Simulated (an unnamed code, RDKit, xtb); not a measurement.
# Isomers of C7H10, a sample narrowed down

Which of a sample of isomers of C7H10 is the most stable in the gas at 298.15 K, and what are its properties? The sample is small against all isomers, and the most stable one of this formula need not be in it.

The funnel: GFN2-xTB relaxations, single points with a density functional, relaxations at PBE-D3(BJ)/def2-SVP, harmonic vibrations (at GFN2-xTB), and a last energy at a higher level. All values are calculated.

### 1 Drawing up candidates

Isomers were taken from a list of plausible structures; this is a sample, not all of them. That gives 14 candidates.

Candidates are built by distance geometry, with a force field where one applies, in up to four conformers (letters a to d).

### 2 Search with GFN2-xTB

All 25 starts are relaxed the same way. One of them, c955a (taken from a list of plausible isomers, embedded by distance geometry and MMFF94), in full:

The input, start.xyz:

```xyz
17
c955a
C      2.648408     1.305282     2.984718
C      1.709177     0.419980     2.626670
C      0.635322     0.669593     1.660641
C      0.715257    -0.140406     0.438561
C      1.621352     0.221983    -0.811070
C      0.250053     0.269019    -0.829566
C     -0.868878     0.560104    -1.548151
H      3.407825     1.056663     3.766120
H      2.682830     2.337671     2.567825
H      1.721263    -0.559211     3.076563
H     -0.340600     0.507971     2.108083
H      0.636263     1.740712     1.309728
H      0.609455    -1.210215     0.661485
H      2.151605     1.138623    -0.702424
H      2.082279    -0.609018    -1.351730
H     -0.756769     0.875937    -2.534459
H     -1.853193     0.437537    -1.160067
```

Run with:

```console
xtb start.xyz --gfn 2 --opt
```

The program printed, cut to the lines that bear on the results:

```text
* xtb version 6.7.1
[...]
          :  # basis functions                  38          :
[...]
          :  # electrons                        38          :
[...]
          :  Hamiltonian                  GFN2-xTB          :
[...]
          :  net charge                          0          :
          :  unpaired electrons                  0          :
[...]
   *** convergence criteria satisfied after 11 iterations ***
[...]
   *** GEOMETRY OPTIMIZATION CONVERGED AFTER 11 ITERATIONS ***
[...]
   *** convergence criteria satisfied after 3 iterations ***
[...]
         ::                     SUMMARY                     ::
         :::::::::::::::::::::::::::::::::::::::::::::::::::::
         :: total energy             -19.985845551699 Eh    ::
         :: gradient norm              0.000514940646 Eh/a0 ::
         :: HOMO-LUMO gap              5.111580694525 eV    ::
         ::.................................................::
         :: SCC energy               -20.359640721580 Eh    ::
         :: -> isotropic ES            0.003187837122 Eh    ::
         :: -> anisotropic ES          0.004241283689 Eh    ::
         :: -> anisotropic XC          0.015813107231 Eh    ::
         :: -> dispersion             -0.010453506502 Eh    ::
         :: repulsion energy           0.373795169882 Eh    ::
         :: add. restraining           0.000000000000 Eh    ::
         :: total charge               0.000000000000 e     ::
         :::::::::::::::::::::::::::::::::::::::::::::::::::::
[...]
        19        2.0000           -0.3928893             -10.6911 (HOMO)
        20                         -0.2050421              -5.5795 (LUMO)
[...]
     #   Z          covCN         q      C6AA      α(0)
     1   6          2.837    -0.094    30.343     9.027
     2   6          2.889    -0.026    28.646     8.775
     3   6          3.807    -0.055    21.563     6.610
     4   6          3.860    -0.023    20.946     6.509
     5   6          3.806    -0.074    21.913     6.664
     6   6          2.939     0.012    27.750     8.640
     7   6          2.833    -0.104    30.612     9.067
     8   1          0.926     0.033     2.538     2.491
     9   1          0.926     0.035     2.521     2.483
    10   1          0.925     0.030     2.584     2.514
    11   1          0.924     0.040     2.445     2.445
    12   1          0.924     0.041     2.442     2.444
    13   1          0.925     0.031     2.568     2.506
    14   1          0.925     0.040     2.447     2.446
[...]
molecular dipole:
                 x           y           z       tot (Debye)
 q only:       -0.037      -0.014       0.013
   full:       -0.003      -0.044       0.030       0.135
molecular quadrupole (traceless):
[...]
          | TOTAL ENERGY              -19.985845551699 Eh   |
          | GRADIENT NORM               0.000514940646 Eh/α |
          | HOMO-LUMO GAP               5.111580694525 eV   |
           -------------------------------------------------
[...]
```

### 3 The minima found

25 of the 25 relaxations converged; 1 ended on a minimum already found. 24 distinct structures remain, the lowest 22 here:

```csv
label,start,SMILES after,spin,energy (kcal/mol)
c351a,drawn,CC1=CCC=C1C,singlet,0.0
c059a,drawn,CC1=CCCC=C1,singlet,3.9
c705a,drawn,C[C@@H]1[C@@H]2C=C[C@H]1C2,singlet,21.8
c719a,drawn,C=C1C[C@H](C)C1=C,singlet,24.3
c839a,drawn,CC#CC1CCC1,singlet,28.0
c609a,drawn,C#C[C@H]1C[C@@H](C)C1,singlet,32.2
c609b,drawn,C#C[C@H]1C[C@@H](C)C1,singlet,32.3
c090a,drawn,C(=C1CC1)C1CC1,singlet,35.7
c436a,drawn,C=CC[C@@H]1C=CC1,singlet,38.5
c436c,drawn,C=CC[C@@H]1C=CC1,singlet,38.6
c436b,drawn,C=CC[C@@H]1C=CC1,singlet,38.7
c436d,drawn,C=CC[C@@H]1C=CC1,singlet,39.6
c955a,drawn,C=CC[C@@H]1CC1=C,singlet,44.7
c955b,drawn,C=CC[C@@H]1CC1=C,singlet,44.7
c955c,drawn,C=CC[C@@H]1CC1=C,singlet,44.8
c955d,drawn,C=CC[C@@H]1CC1=C,singlet,45.2
c546a,drawn,C=C=C=CC(C)C,singlet,47.1
c546b,drawn,C=C=C=CC(C)C,singlet,48.1
c129b,drawn,C=CC[C@]12C[C@H]1C2,singlet,50.1
c129c,drawn,C=CC[C@]12C[C@H]1C2,singlet,50.4
c276a,drawn,C=CC[C@H]1[C@H]2C[C@@H]12,singlet,53.3
c717a,drawn,C/C=C1C=C\1CC,singlet,56.6
```

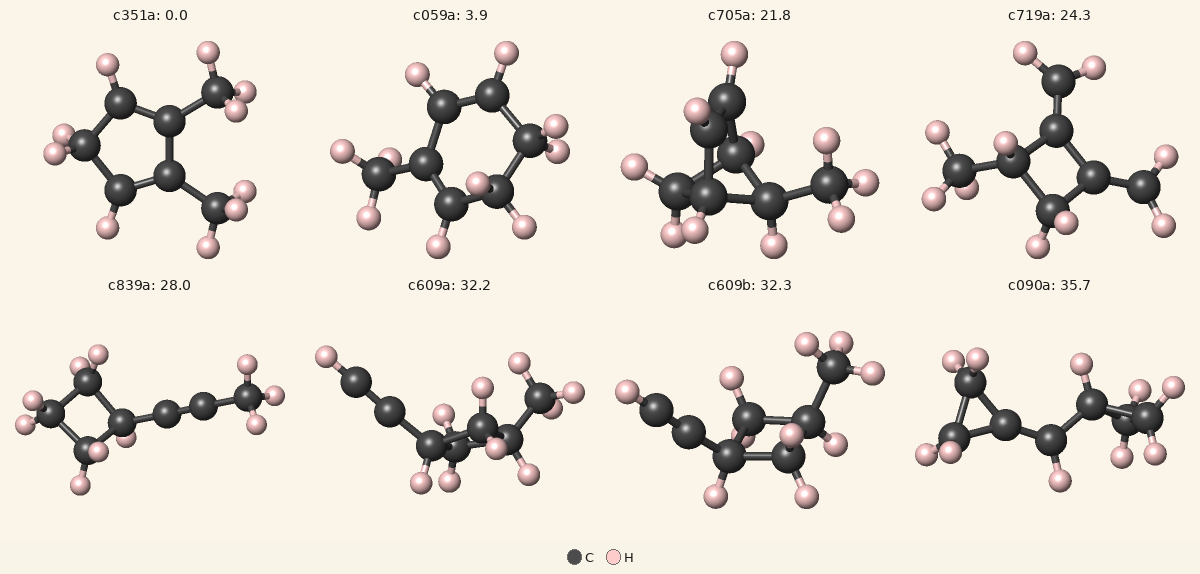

The 8 lowest minima that did not fall apart, with their GFN2-xTB energies in kcal/mol.

### 4 Single points on the low minima

A choice of the minima (the low ones first, few conformers of a pattern, up to a cap) and the lowest that fell apart get a single point at r2SCAN-D4/def2-SVP on the tight-binding geometry, and one at HF/STO-3G for comparison. The lowest singlets are also tried as triplets at the same geometry (label ending in t). The first, c351a:

The input, input.yaml:

```yaml
crystal:
  periodic: [false, false, false]
  atoms:
    - {symbol: C, position_ang: [-1.108718, -0.601981, -0.792179]}
    - {symbol: C, position_ang: [0.131639, 0.148105, -0.449093]}
    - {symbol: C, position_ang: [0.925440, 0.847525, -1.273050]}
    - {symbol: C, position_ang: [2.061514, 1.441035, -0.507123]}
    - {symbol: C, position_ang: [1.791137, 0.968734, 0.883290]}
    - {symbol: C, position_ang: [0.675840, 0.224433, 0.906722]}
    - {symbol: C, position_ang: [0.044169, -0.439727, 2.080988]}
    - {symbol: H, position_ang: [-1.001196, -1.654705, -0.531308]}
    - {symbol: H, position_ang: [-1.958558, -0.206644, -0.236000]}
    - {symbol: H, position_ang: [-1.320495, -0.524920, -1.855886]}
    - {symbol: H, position_ang: [0.798225, 0.985421, -2.331605]}
    - {symbol: H, position_ang: [2.069672, 2.531794, -0.572007]}
    - {symbol: H, position_ang: [3.028765, 1.091768, -0.875991]}
    - {symbol: H, position_ang: [2.424063, 1.213209, 1.717283]}
    - {symbol: H, position_ang: [-0.968710, -0.065857, 2.229501]}
    - {symbol: H, position_ang: [-0.018500, -1.516061, 1.921563]}
    - {symbol: H, position_ang: [0.621781, -0.252658, 2.982870]}
basis:
  gaussian:
    orbitals: def2-SVP
hamiltonian:
  xc: {name: r2SCAN}
  dispersion: d4
scf:
  lower_state_search: off
```

Run with:

```console
dft run input.yaml --threads 4 --pin off --max-ram 7830MiB --events-out events.jsonl --progress --plain --runs-dir runs
```

The program printed, cut to the lines that bear on the results:

```text
Warning: RAYON_NUM_THREADS=4 ignored (pool sized by the plan → 4); use --threads N
Functional definition: r2SCAN
  name "r2SCAN"
[...]
1686 factors; their error is unknown
[...]
mean field -7411.50552595 eV, -272.3678043799 hartree, gradient 6.8e-6 eV, S^2 0.000000; 0 other end points of the search recorded, 0 dependent functions left out
reference -7411.50553762 eV, -272.3678048086 hartree; 26, 26 occupied and 122, 122 virtual orbitals, 1686 factors
Total energy: -7411.61427961 eV, -272.3718010030 hartree
Checks for a lower state left out: stability, starts, cluster_reference, orbital_swaps, neighbouring_geometries, increment
```

Run time: 1.9 s. Hardware: 4 threads of Arm Neoverse V1, shared host; peak memory 0.2 GiB.

Relative energies in kcal/mol, each column from its lowest structure that stays in one piece:

```csv
label,SMILES,spin,GFN2-xTB,HF/STO-3G,r2SCAN-D4/def2-SVP
c351a,CC1=CCC=C1C,singlet,0.0,0.0,0.0
c059a,CC1=CCCC=C1,singlet,3.9,0.4,2.4
c719a,C=C1C[C@H](C)C1=C,singlet,24.3,30.5,29.6
c705a,C[C@@H]1[C@@H]2C=C[C@H]1C2,singlet,21.8,19.4,35.6
c839a,CC#CC1CCC1,singlet,28.0,25.1,43.8
c059at,CC1=CCCC=C1,triplet,–,–,67.3
c351at,CC1=CCC=C1C,triplet,–,–,70.9
c719at,C=C1C[C@H](C)C1=C,triplet,–,–,94.3
```

### 5 Refinement at PBE-D3(BJ)/def2-SVP

3 candidates are relaxed at PBE-D3(BJ)/def2-SVP (chosen among the lowest in one piece). The first, c351a:

Edit input.yaml of step 4 so:

```diff
@@ -21,8 +21,5 @@
 basis:
-  gaussian:
-    orbitals: def2-SVP
-hamiltonian:
-  xc: {name: r2SCAN}
-  dispersion: d4
-scf:
-  lower_state_search: off
+  gaussian: {orbitals: def2-SVP}
+hamiltonian: {xc: {name: PBE}, dispersion: d3bj}
+scf: {lower_state_search: "off"}
+relax: {f_tol: 0.006}
```

Run with:

```console
dft run input.yaml --threads 4 --pin off --max-ram 7830MiB --events-out events.jsonl --progress --plain --runs-dir runs
```

The program printed, cut to the lines that bear on the results:

```text
Warning: RAYON_NUM_THREADS=4 ignored (pool sized by the plan → 4); use --threads N
[...]
Functional definition: PBE
  name "PBE"
[...]
1686 factors; their error is unknown
[...]
mean field -7406.00719648 eV, -272.1657444987 hartree, gradient 9.8e-6 eV, S^2 0.000000; 0 other end points of the search recorded, 0 dependent functions left out
[...]
reference -7406.00723362 eV, -272.1657458636 hartree; 26, 26 occupied and 122, 122 virtual orbitals, 1686 factors
relax step   1: F+E_penalty+E_count = -7406.42534982 eV  Δ(F+E_penalty+E_count) = +0.000e0 eV  max|allowed force component| = 8.769e-1 eV/Å  Δτ_max = 0.0000 Å  (18 SCF iters, accepted)
[...]
relax step   4: F+E_penalty+E_count = -7406.56603288 eV  Δ(F+E_penalty+E_count) = -4.977e-4 eV  max|allowed force component| = 3.372e-2 eV/Å  Δτ_max = 0.0023 Å  (21 SCF iters, accepted)
[...]
Atom 8 at    -1.997749    -0.222103    -0.244356 Å, force    -0.000454     0.000201     0.000463 eV/Å
Atom 9 at    -1.351308    -0.533678    -1.888220 Å, force     0.000414     0.000501     0.000073 eV/Å
Atom 10 at     0.793627     0.991749    -2.377927 Å, force    -0.001503    -0.000756    -0.000036 eV/Å
Atom 11 at     2.101509     2.562202    -0.586560 Å, force     0.000204     0.000019    -0.000288 eV/Å
Atom 12 at     3.065633     1.108860    -0.891484 Å, force     0.000742     0.000404    -0.000123 eV/Å
Atom 13 at     2.451500     1.224958     1.753286 Å, force    -0.000842    -0.001009     0.001095 eV/Å
Atom 14 at    -0.990891    -0.080687     2.263870 Å, force    -0.000605     0.000129    -0.000158 eV/Å
Atom 15 at    -0.025378    -1.541165     1.956583 Å, force     0.000075    -0.000842    -0.000007 eV/Å
Atom 16 at     0.622169    -0.256804     3.028223 Å, force     0.000316     0.000358    -0.000417 eV/Å
Dipole moment:    -0.027650    -0.020632     0.012261 e Å
Checks for a lower state left out: stability, starts, cluster_reference, orbital_swaps, neighbouring_geometries, increment
```

Wall time 6.6 s (4 threads of Arm Neoverse V1, shared host); peak memory 0.19 GiB.

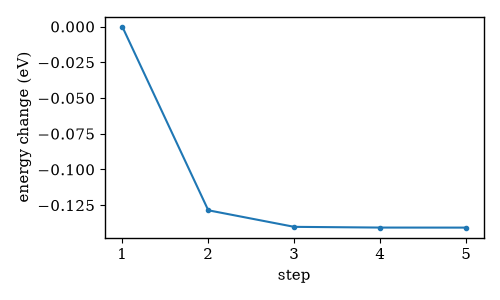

Energy along the run, all evaluated steps.

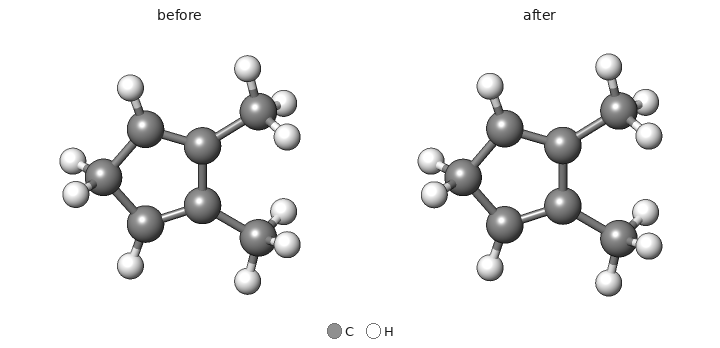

Before and after, at one scale.

After the run. Some bond lengths: C1–C2 1.498 Å, C2–C3 1.365 Å, C3–C4 1.502 Å, C4–C5 1.502 Å, C2–C6 1.485 Å, C5–C6 1.365 Å, C6–C7 1.498 Å, C1–H8 1.111 Å, C1–H9 1.111 Å, C1–H10 1.107 Å, C3–H11 1.099 Å, C4–H12 1.115 Å, C4–H13 1.115 Å, C5–H14 1.099 Å, C7–H15 1.111 Å, C7–H16 1.111 Å. Some angles: C1–C2–C3 127.8°, C1–C2–C6 123.5°, C3–C2–C6 108.7°, C2–C3–C4 109.5°, C3–C4–C5 103.6°, C4–C5–C6 109.5°, C2–C6–C5 108.7°, C2–C6–C7 123.5°, C5–C6–C7 127.8°, C2–C1–H8 111.5°.

### 6 After refinement

```csv
label,spin,r2SCAN-D4/def2-SVP (kcal/mol),"PBE-D3(BJ)/def2-SVP, relaxed (kcal/mol)",time
c351a,singlet,0.0,0.0,6.6 s
c059a,singlet,2.4,2.5,9.3 s
c719a,singlet,29.6,27.6,21 s
```

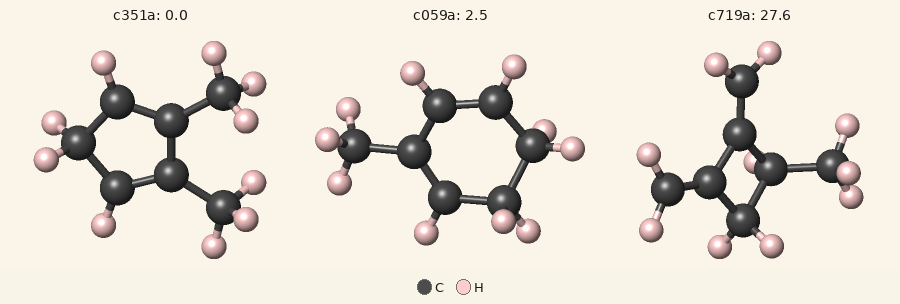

The relaxed structures, with energies at PBE-D3(BJ)/def2-SVP in kcal/mol.

[end of part 1 of 2]
